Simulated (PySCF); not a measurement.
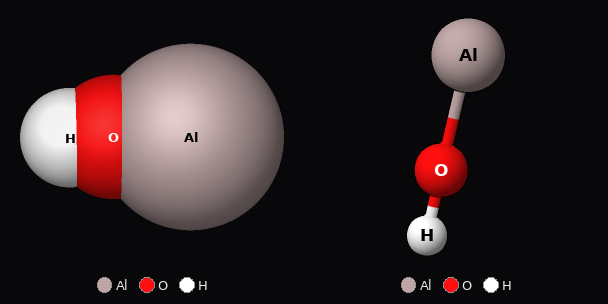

The picture comes from a calculation with PySCF.

Both panels show the same species.

Count the atoms of each element.

Answer. AlHO, 3 atoms: 1 aluminium, 1 hydrogen and 1 oxygen.

What is the point group of this geometry?

Answer. C∞v.

How many bonds of each kind are drawn?

Answer. 1 Al–O, 1 O–H. Sticks follow a distance rule.

Run time: the PBE0-D4/def2-TZVP relaxation behind this (3 atoms in its input) took 8.9 s on 4 threads of AMD EPYC. The host was shared with other jobs.
